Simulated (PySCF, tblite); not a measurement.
# C12H10: changes of charge

Aim: compute the changes of charge of C12H10 (`C=Cc1cccc2ccccc12`).

Programs: tblite 0.8.0 and PySCF 2.14.0, with routines of our own; each step states its level. All values are computed. Atoms count from 0.

## (1) The starting structure

22 atoms, charge 0, multiplicity 1; geometry from: start built from the parent or by distance geometry.

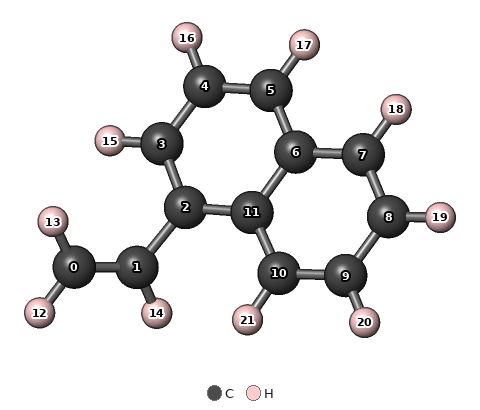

The starting geometry (carbon dark grey, hydrogen pink).

## (2) Optimising the geometry with GFN2-xTB

The job: settings as JSON, then the geometry in Å.

```
{"job": {"kind": "relax", "xc": "GFN2-xTB", "basis": "xTB"}, "charge": 0, "multiplicity": 1}
C     -3.325800    -0.447000     0.675300
C     -2.316800    -0.714800    -0.142300
C     -1.118900     0.152900    -0.258500
C     -1.352700     1.493400    -0.716800
C     -0.283200     2.344500    -0.869500
C      1.007800     1.907000    -0.648400
C      1.268300     0.602400    -0.220900
C      2.597400     0.180000     0.032000
C      2.864900    -1.133500     0.457500
C      1.800800    -2.019400     0.667800
C      0.487300    -1.613100     0.424100
C      0.178400    -0.307400    -0.013700
H     -4.191900    -1.122700     0.775800
H     -3.368200     0.461300     1.272100
H     -2.295800    -1.627300    -0.695700
H     -2.364400     1.834200    -0.881900
H     -0.456100     3.372400    -1.214400
H      1.838700     2.591900    -0.795500
H      3.417100     0.860100    -0.115100
H      3.890600    -1.435600     0.646900
H      2.005000    -3.015700     1.009400
H     -0.303400    -2.324800     0.610200
```

Started as:

```bash
$ OMP_NUM_THREADS=1 python redox_run.py task.json out
```

This one command runs all jobs of the session in turn.

Standard output:

```text
step      E/eV     max force
  0    -836.54174    2.518
  1    -836.69687    0.685
  2    -836.71936    0.301
  3    -836.72985    0.265
  4    -836.73964    0.262
  5    -836.74377    0.204
  6    -836.74682    0.125
  7    -836.74912    0.124
  8    -836.75147    0.098
  9    -836.75281    0.083
 10    -836.75379    0.071
 11    -836.75460    0.064
 12    -836.75544    0.067
 13    -836.75618    0.066
 14    -836.75682    0.072
 15    -836.75747    0.062
 16    -836.75819    0.072
 17    -836.75886    0.067
 18    -836.75939    0.062
 19    -836.75984    0.062
 20    -836.76029    0.064
 21    -836.76078    0.068
 22    -836.76122    0.049
 23    -836.76161    0.051
 24    -836.76201    0.053
 25    -836.76247    0.053
 26    -836.76299    0.060
 27    -836.76357    0.057
 28    -836.76413    0.047
 29    -836.76463    0.061
 30    -836.76504    0.068
 31    -836.76542    0.063
 32    -836.76577    0.055
 33    -836.76607    0.051
 34    -836.76638    0.051
 35    -836.76679    0.048
 36    -836.76731    0.055
 37    -836.76788    0.053
 38    -836.76840    0.053
 39    -836.76884    0.053
 40    -836.76930    0.053
 41    -836.76988    0.065
 42    -836.77056    0.068
 43    -836.77126    0.059
 44    -836.77198    0.055
 45    -836.77270    0.060
 46    -836.77335    0.056
 47    -836.77367    0.102
 48    -836.77429    0.044
 49    -836.77468    0.035
 50    -836.77512    0.044
 51    -836.77540    0.043
 52    -836.77564    0.032
 53    -836.77581    0.028
 54    -836.77596    0.024
 55    -836.77611    0.029
 56    -836.77628    0.029
 57    -836.77643    0.027
 58    -836.77655    0.028
 59    -836.77662    0.020
 60    -836.77667    0.016
 61    -836.77672    0.015
 62    -836.77677    0.015
 63    -836.77681    0.014
 64    -836.77685    0.011
 65    -836.77687    0.009
```

The steps of the relaxation: (not every step is listed)

| step | energy from step 0 (eV) | largest force (eV/Å) |
| --- | --- | --- |
| 0 | 0.0000 | 2.5180 |
| 1 | -0.1551 | 0.6851 |
| 2 | -0.1776 | 0.3008 |
| 3 | -0.1881 | 0.2651 |
| 4 | -0.1979 | 0.2620 |
| 5 | -0.2020 | 0.2039 |
| 6 | -0.2051 | 0.1255 |
| 7 | -0.2074 | 0.1237 |
| 8 | -0.2097 | 0.0979 |
| 13 | -0.2144 | 0.0657 |
| 18 | -0.2177 | 0.0621 |
| 23 | -0.2199 | 0.0508 |
| 28 | -0.2224 | 0.0469 |
| 33 | -0.2243 | 0.0515 |
| 38 | -0.2267 | 0.0531 |
| 43 | -0.2295 | 0.0594 |
| 48 | -0.2325 | 0.0445 |
| 53 | -0.2341 | 0.0276 |
| 58 | -0.2348 | 0.0277 |
| 60 | -0.2349 | 0.0163 |
| 61 | -0.2350 | 0.0148 |
| 62 | -0.2350 | 0.0145 |
| 63 | -0.2351 | 0.0136 |
| 64 | -0.2351 | 0.0108 |
| 65 | -0.2351 | 0.0093 |

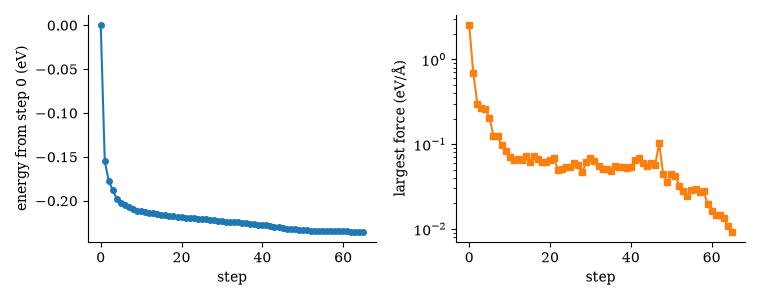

Energy and force, step by step.

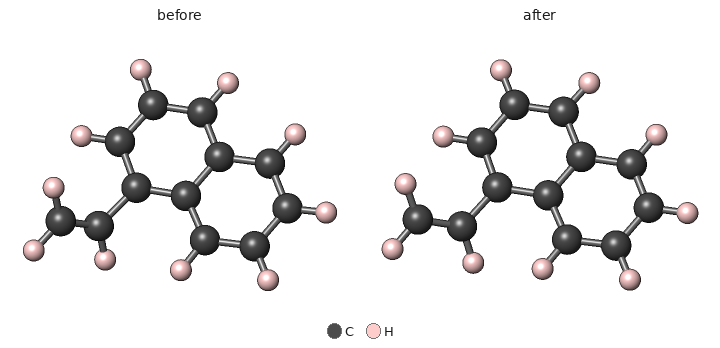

The geometry before (left) and after (right).

Distances of close pairs at the start and the end, largest changes first:

| bond | before (Å) | after (Å) | change (Å) |
| --- | --- | --- | --- |
| C2–C3 | 1.436 | 1.378 | -0.058 |
| C7–C8 | 1.406 | 1.366 | -0.041 |
| C9–C10 | 1.396 | 1.367 | -0.029 |
| C2–C11 | 1.398 | 1.425 | +0.027 |
| C0–H12 | 1.103 | 1.077 | -0.026 |
| C3–C4 | 1.375 | 1.399 | +0.024 |
| C1–C2 | 1.484 | 1.463 | -0.020 |
| C4–H16 | 1.098 | 1.081 | -0.017 |

The final coordinates are the input of the step that follows.

## (3) Infrared spectrum with GFN2-xTB

The job: settings as JSON, then the geometry in Å.

```
{"job": {"kind": "ir", "xc": "GFN2-xTB", "basis": "xTB"}, "charge": 0, "multiplicity": 1}
C     -3.428402    -0.382788     0.514692
C     -2.264584    -0.747726    -0.005088
C     -1.125164     0.152081    -0.187743
C     -1.338549     1.456974    -0.574350
C     -0.275676     2.338307    -0.799669
C      1.013486     1.915910    -0.636606
C      1.286156     0.594767    -0.225470
C      2.611159     0.152485    -0.027363
C      2.872629    -1.120346     0.393170
C      1.813326    -2.006707     0.634371
C      0.518242    -1.609230     0.447972
C      0.210635    -0.305108     0.005171
H     -4.248920    -1.073042     0.612830
H     -3.600479     0.616162     0.879350
H     -2.124953    -1.769344    -0.333232
H     -2.349236     1.802689    -0.733976
H     -0.485453     3.350704    -1.113928
H      1.842110     2.586021    -0.816548
H      3.417258     0.849281    -0.209771
H      3.890050    -1.450252     0.546086
H      2.028250    -3.009575     0.973940
H     -0.282706    -2.302494     0.654466
```

Standard output:

```text
mode    cm-1     km/mol
  1      75.4      0.04
  2     107.0      0.00
  3     163.0      0.41
  4     191.2      0.47
  5     247.7      0.58
  6     329.0      0.26
  7     372.7      1.25
  8     421.5      0.84
  9     434.9      0.03
 10     468.7      1.15
 11     484.6      0.18
 12     514.0      0.66
 13     565.8      0.78
 14     595.8      0.85
 15     672.2      0.85
 16     722.7      0.05
 17     725.7      0.41
 18     765.9      3.14
 19     779.3      0.08
 20     814.7     34.77
 21     856.1      0.06
 22     872.8      0.35
 23     891.2     10.20
 24     894.9      0.56
 25     915.3      0.23
 26     924.1      0.31
 27     929.2      0.08
 28     995.8      4.31
 29    1017.4     12.61
 30    1041.9      1.25
 31    1087.8      0.27
 32    1125.3      0.04
 33    1169.5      0.07
 34    1183.1      0.21
 35    1194.5      0.08
 36    1224.6      0.05
 37    1240.8      0.23
 38    1247.0      1.05
 39    1291.8      1.56
 40    1344.2      0.54
 41    1369.4      0.71
 42    1392.8      0.46
 43    1412.7      0.40
 44    1420.7      0.14
 45    1453.8      0.04
 46    1510.1      0.26
 47    1564.3      0.11
 48    1595.6      0.08
 49    1611.4      0.05
 50    1677.8      2.39
 51    3054.1     23.53
 52    3066.4      5.27
 53    3069.1      4.26
 54    3074.7     15.43
 55    3078.7     64.73
 56    3084.8    106.60
 57    3088.7     48.89
 58    3096.4     37.46
 59    3103.8     22.65
 60    3127.4     48.69
ZPE 459.081  H(298)-E 486.856  G(298)-E 368.633 kJ/mol  S 396.52 J/(mol K)
```

Which atoms move in the most intense modes:

| cm⁻¹ | km/mol | atoms |
| --- | --- | --- |
| 815 | 34.8 | H16 21 %, H17 18 %, H15 16 % |
| 3054 | 23.5 | H14 90 % |
| 3079 | 64.7 | H17 38 %, H15 26 %, H16 23 % |
| 3085 | 106.6 | H19 48 %, H20 15 %, H18 13 %, H21 12 % |
| 3089 | 48.9 | H15 58 %, H16 24 % |
| 3096 | 37.5 | H21 73 %, H20 15 % |
| 3104 | 22.6 | H13 54 %, H12 41 % |
| 3127 | 48.7 | H12 51 %, H13 37 % |

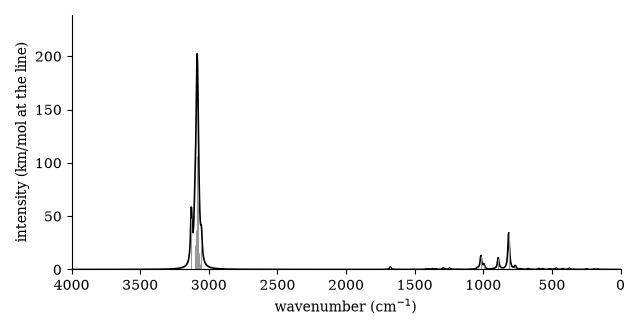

The infrared spectrum from these modes, unscaled. Lines are broadened to a width of 14 cm⁻¹ (Lorentzian).

## (4) Relaxing the molecule at PBE0-D3(BJ)/def2-SVP

Settings changed since step 3:

```diff
@@ -1,2 +1,2 @@
-{"job": {"kind": "ir", "xc": "GFN2-xTB", "basis": "xTB"}, "charge": 0, "multiplicity": 1}
+{"job": {"xc": "PBE0", "basis": "def2-SVP", "d3": "d3bj", "grid": 1, "kind": "geom"}, "charge": 0, "multiplicity": 1}
 C     -3.428402    -0.382788     0.514692
```

Standard output:

```text
step   0  E = -462.42767403  max force = 0.011453
step   1  E = -462.43008200  max force = 0.001974
step   2  E = -462.43010488  max force = 0.000169
step   3  E = -462.43010946  max force = 0.000306
optimisation converged
```

Run time: 1.8 min. Hardware: 1 thread of Arm Neoverse V1, shared host; peak memory 1.1 GiB.

Along the way:

| step | energy from step 0 (eV) | largest force component (eV/Å) |
| --- | --- | --- |
| 0 | 0.0000 | 0.5889 |
| 1 | -0.0655 | 0.1015 |
| 2 | -0.0661 | 0.0087 |
| 3 | -0.0663 | 0.0157 |

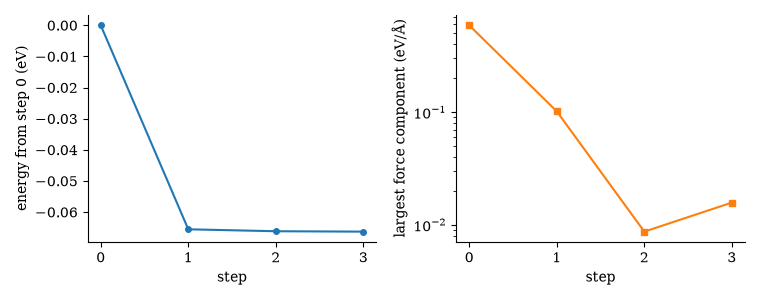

Energy and force, step by step.

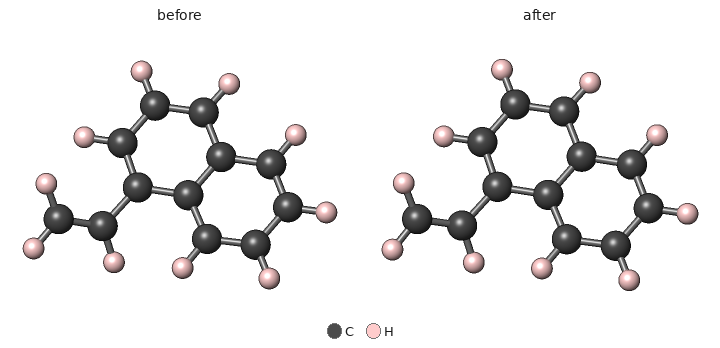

The geometry before (left) and after (right).

Distances of close pairs at the start and the end, largest changes first:

| bond | before (Å) | after (Å) | change (Å) |
| --- | --- | --- | --- |
| C0–H13 | 1.077 | 1.094 | +0.017 |
| C0–H12 | 1.077 | 1.093 | +0.016 |
| C1–H14 | 1.082 | 1.095 | +0.013 |
| C0–C1 | 1.326 | 1.338 | +0.012 |
| C3–H15 | 1.080 | 1.092 | +0.012 |
| C5–H17 | 1.081 | 1.093 | +0.012 |
| C9–H20 | 1.080 | 1.092 | +0.012 |
| C7–H18 | 1.081 | 1.093 | +0.012 |

The final coordinates are the input of the step that follows.

| at the end point | value |
| --- | --- |
| point group (found at 0.08 Å tolerance) | C1 |
| rotational constants (GHz, main isotopes) | 1.608, 0.849, 0.561 |
| dipole moment (D) | 0.08 |

## (5) Single point (C₁₂H₁₀): wB97X-D3(BJ)/ma-def2-SVP

Geometry: PBE0-D3(BJ)/def2-SVP.

The job: settings as JSON, then the geometry in Å.

```
{"job": {"kind": "sp", "xc": "wB97X", "basis": "ma-def2-SVP", "d3": "d3bj", "grid": 2}, "charge": 0, "multiplicity": 1}
C     -3.468053    -0.377268     0.514755
C     -2.275800    -0.735730     0.024020
C     -1.131780     0.167172    -0.175925
C     -1.336731     1.480367    -0.566645
C     -0.261263     2.366196    -0.778694
C      1.033355     1.935212    -0.614159
C      1.301569     0.599910    -0.219658
C      2.631637     0.139211    -0.038695
C      2.886932    -1.150884     0.361061
C      1.814079    -2.036717     0.604828
C      0.513282    -1.619880     0.437038
C      0.212310    -0.299593     0.010338
H     -4.282323    -1.100431     0.602178
H     -3.666684     0.642157     0.858239
H     -2.128525    -1.781932    -0.264685
H     -2.357716     1.825382    -0.743558
H     -0.464183     3.392999    -1.091266
H      1.873485     2.612062    -0.788223
H      3.453905     0.835924    -0.220967
H      3.915839    -1.491395     0.497431
H      2.018670    -3.057939     0.934441
H     -0.301650    -2.313138     0.649317
```

Standard output:

```text
coarse grid: 19232 points
cycle   1  E = -463.1033275822  dE =  2.766e+00  |g| = 3.004e-01  |ddm| = 1.701e+01
cycle   2  E = -463.1375867544  dE = -3.426e-02  |g| = 1.072e-01  |ddm| = 5.753e+00
cycle   3  E = -463.1397895919  dE = -2.203e-03  |g| = 7.532e-02  |ddm| = 9.824e-01
cycle   4  E = -463.1412349897  dE = -1.445e-03  |g| = 1.878e-02  |ddm| = 6.740e-01
cycle   5  E = -463.1413387472  dE = -1.038e-04  |g| = 3.246e-03  |ddm| = 1.184e-01
cycle   6  E = -463.1413469058  dE = -8.159e-06  |g| = 1.602e-03  |ddm| = 4.610e-02
final grid: 188216 points
cycle   7  E = -463.1954939892  dE = -2.379e-05  |g| = 2.552e-03  |ddm| = 3.346e-01
cycle   8  E = -463.1954951636  dE = -1.174e-06  |g| = 1.894e-03  |ddm| = 6.090e-02
cycle   9  E = -463.1954961209  dE = -9.573e-07  |g| = 4.226e-04  |ddm| = 9.907e-03
cycle  10  E = -463.1954961909  dE = -7.002e-08  |g| = 1.957e-04  |ddm| = 3.538e-03
cycle  11  E = -463.1954962127  dE = -2.184e-08  |g| = 5.865e-05  |ddm| = 2.092e-03
cycle  12  E = -463.1954962162  dE = -3.474e-09  |g| = 3.545e-05  |ddm| = 3.994e-04
converged SCF energy = -463.1954962162
```

It took 31 s on 1 thread of Arm Neoverse V1, shared host; peak memory 1.3 GiB.

## (6) Single point (C12H10+ (doublet)): wB97X-D3(BJ)/ma-def2-SVP

Geometry: PBE0-D3(BJ)/def2-SVP, that of another charge or spin state.

Settings changed since step 5:

```diff
@@ -1,2 +1,2 @@
-{"job": {"kind": "sp", "xc": "wB97X", "basis": "ma-def2-SVP", "d3": "d3bj", "grid": 2}, "charge": 0, "multiplicity": 1}
+{"job": {"kind": "sp", "xc": "wB97X", "basis": "ma-def2-SVP", "d3": "d3bj", "grid": 2}, "charge": 1, "multiplicity": 2}
 C     -3.468053    -0.377268     0.514755
```

Standard output:

```text
final grid: 188216 points
cycle   1  E = -462.8942477145  dE = -1.642e-02  |g| = 1.179e-01  |ddm| = 2.127e+00
cycle   2  E = -462.8974113218  dE = -3.164e-03  |g| = 1.004e-01  |ddm| = 1.362e+00
cycle   3  E = -462.9029014225  dE = -5.490e-03  |g| = 1.924e-02  |ddm| = 5.303e-01
cycle   4  E = -462.9032330872  dE = -3.317e-04  |g| = 7.572e-03  |ddm| = 9.430e-02
cycle   5  E = -462.9034659818  dE = -2.329e-04  |g| = 3.544e-03  |ddm| = 8.692e-02
cycle   6  E = -462.9034998833  dE = -3.390e-05  |g| = 2.130e-03  |ddm| = 2.410e-02
cycle   7  E = -462.9035155309  dE = -1.565e-05  |g| = 1.248e-03  |ddm| = 2.149e-02
cycle   8  E = -462.9035221364  dE = -6.606e-06  |g| = 7.797e-04  |ddm| = 1.005e-02
cycle   9  E = -462.9035268006  dE = -4.664e-06  |g| = 4.810e-04  |ddm| = 1.293e-02
cycle  10  E = -462.9035285613  dE = -1.761e-06  |g| = 2.570e-04  |ddm| = 1.090e-02
cycle  11  E = -462.9035291916  dE = -6.304e-07  |g| = 1.622e-04  |ddm| = 7.573e-03
cycle  12  E = -462.9035293879  dE = -1.963e-07  |g| = 8.387e-05  |ddm| = 4.832e-03
cycle  13  E = -462.9035294397  dE = -5.188e-08  |g| = 4.202e-05  |ddm| = 2.684e-03
cycle  14  E = -462.9035294516  dE = -1.181e-08  |g| = 2.395e-05  |ddm| = 1.212e-03
cycle  15  E = -462.9035294543  dE = -2.731e-09  |g| = 1.498e-05  |ddm| = 3.236e-04
converged SCF energy = -462.9035294543
```

It took 73 s on 1 thread of Arm Neoverse V1, shared host; peak memory 1.6 GiB.

## (7) Relaxing the molecule with GFN2-xTB

This step treats C12H10+ (doublet), labelled `[CH2][CH+]c1cccc2ccccc12` (the label fixes atoms and charge, not where charge and spin sit).

The job: settings as JSON, then the geometry in Å.

```
{"job": {"kind": "relax", "xc": "GFN2-xTB", "basis": "xTB"}, "charge": 1, "multiplicity": 2}
C     -3.451800    -0.383400     0.509500
C     -2.286500    -0.727100     0.001000
C     -1.114300     0.159600    -0.172700
C     -1.339200     1.495000    -0.587200
C     -0.264500     2.362400    -0.767400
C      1.022400     1.933500    -0.622900
C      1.302000     0.605700    -0.230700
C      2.643100     0.148200    -0.033700
C      2.895900    -1.157700     0.359800
C      1.804700    -2.039400     0.610100
C      0.506400    -1.623800     0.430200
C      0.203900    -0.306300     0.010200
H     -4.293500    -1.098100     0.618800
H     -3.659300     0.640200     0.849400
H     -2.136000    -1.765000    -0.264200
H     -2.364100     1.827300    -0.722600
H     -0.463000     3.399200    -1.088300
H      1.870000     2.600600    -0.791700
H      3.451800     0.841800    -0.212600
H      3.925200    -1.488500     0.506300
H      2.011100    -3.045400     0.939600
H     -0.304600    -2.308300     0.648600
```

Standard output:

```text
step      E/eV     max force
  0    -824.11212    2.059
  1    -824.21082    1.507
  2    -824.25110    0.340
  3    -824.26353    0.226
  4    -824.27342    0.352
  5    -824.27716    0.118
  6    -824.27878    0.082
  7    -824.27985    0.083
  8    -824.28077    0.071
  9    -824.28155    0.075
 10    -824.28221    0.064
 11    -824.28280    0.058
 12    -824.28335    0.066
 13    -824.28385    0.062
 14    -824.28430    0.045
 15    -824.28479    0.058
 16    -824.28533    0.073
 17    -824.28588    0.060
 18    -824.28636    0.044
 19    -824.28677    0.041
 20    -824.28717    0.047
 21    -824.28760    0.049
 22    -824.28803    0.046
 23    -824.28842    0.047
 24    -824.28879    0.043
 25    -824.28916    0.049
 26    -824.28950    0.050
 27    -824.28978    0.040
 28    -824.29004    0.033
 29    -824.29034    0.041
 30    -824.29073    0.050
 31    -824.29116    0.047
 32    -824.29153    0.043
 33    -824.29181    0.046
 34    -824.29205    0.047
 35    -824.29230    0.040
 36    -824.29255    0.033
 37    -824.29276    0.032
 38    -824.29294    0.028
 39    -824.29311    0.030
 40    -824.29328    0.028
 41    -824.29342    0.027
 42    -824.29355    0.024
 43    -824.29369    0.029
 44    -824.29387    0.033
 45    -824.29408    0.033
 46    -824.29428    0.026
 47    -824.29448    0.027
 48    -824.29467    0.032
 49    -824.29487    0.032
 50    -824.29506    0.025
 51    -824.29525    0.027
 52    -824.29543    0.031
 53    -824.29556    0.025
 54    -824.29563    0.018
 55    -824.29567    0.013
 56    -824.29572    0.015
 57    -824.29576    0.017
 58    -824.29580    0.014
 59    -824.29582    0.010
```

Relaxation path: (not every step is listed)

| step | energy from step 0 (eV) | largest force (eV/Å) |
| --- | --- | --- |
| 0 | 0.0000 | 2.0590 |
| 1 | -0.0987 | 1.5070 |
| 2 | -0.1390 | 0.3400 |
| 3 | -0.1514 | 0.2263 |
| 4 | -0.1613 | 0.3519 |
| 5 | -0.1650 | 0.1180 |
| 6 | -0.1667 | 0.0825 |
| 7 | -0.1677 | 0.0834 |
| 8 | -0.1686 | 0.0707 |
| 12 | -0.1712 | 0.0657 |
| 16 | -0.1732 | 0.0726 |
| 20 | -0.1750 | 0.0467 |
| 24 | -0.1767 | 0.0427 |
| 28 | -0.1779 | 0.0330 |
| 32 | -0.1794 | 0.0432 |
| 36 | -0.1804 | 0.0326 |
| 40 | -0.1812 | 0.0279 |
| 44 | -0.1817 | 0.0328 |
| 48 | -0.1825 | 0.0318 |
| 52 | -0.1833 | 0.0311 |
| 54 | -0.1835 | 0.0180 |
| 55 | -0.1835 | 0.0135 |
| 56 | -0.1836 | 0.0153 |
| 57 | -0.1836 | 0.0174 |
| 58 | -0.1837 | 0.0137 |
| 59 | -0.1837 | 0.0101 |

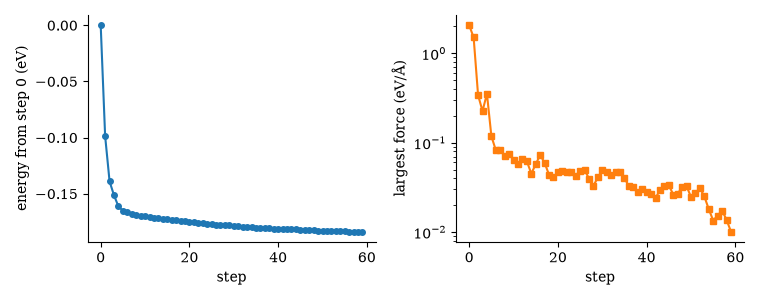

Energy and force, step by step.

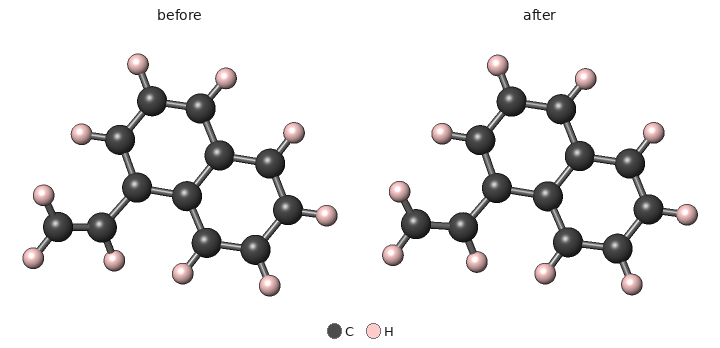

Before and after, at one scale.

Close pairs (by a distance rule), those that changed most:

| bond | before (Å) | after (Å) | change (Å) |
| --- | --- | --- | --- |
| C1–C2 | 1.480 | 1.439 | -0.041 |
| C8–C9 | 1.425 | 1.390 | -0.035 |
| C0–H12 | 1.110 | 1.077 | -0.033 |
| C0–C1 | 1.317 | 1.345 | +0.028 |
| C4–C5 | 1.364 | 1.390 | +0.026 |
| C2–C11 | 1.410 | 1.435 | +0.025 |
| C4–H16 | 1.103 | 1.079 | -0.024 |
| C0–H13 | 1.098 | 1.077 | -0.021 |

The next job starts from the end point, and lists it.

(Part 1 of 3 ends here.)
